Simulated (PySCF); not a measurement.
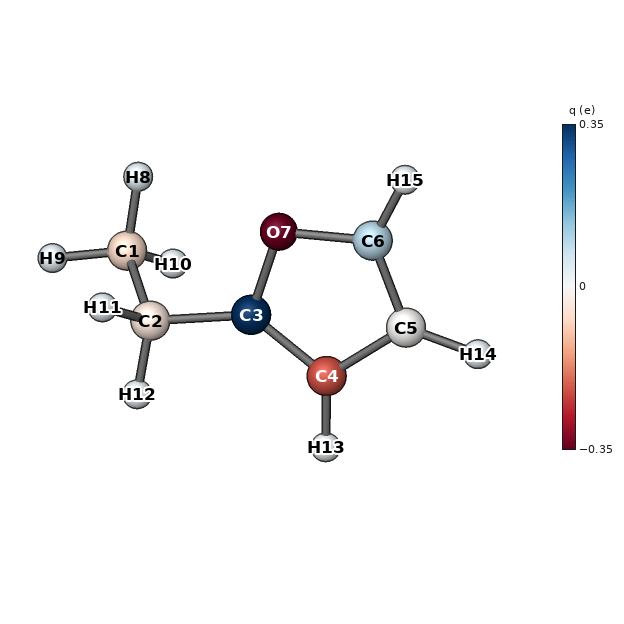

Atoms are coloured by their Mulliken charges. The computed structure is the end point of a PBE0-D3(BJ)/def2-TZVP optimisation. No frequency run is at hand to confirm it as a minimum. Level of theory: PBE0/pcSseg-2, gas phase (PySCF 2.14.0).

Give the Mulliken charges atom by atom.

```tsv
atom	value (e)
C1	−0.06
C2	−0.04
C3	0.35
C4	−0.22
C5	0.00
C6	0.10
O7	−0.35
H8	0.04
H9	0.03
H10	0.03
H11	0.04
H12	0.03
H13	0.01
H14	0.03
H15	0.03
```

Mulliken values depend strongly on the basis set and can even reverse the polarity of a bond.

Cost: the PBE0/pcSseg-2 NMR shielding run behind this (15 atoms in its input) needed 61 s of wall time on one thread of Arm Neoverse V1, with a peak memory of 1.6 GiB. The host was shared with other jobs, which can slow a run.
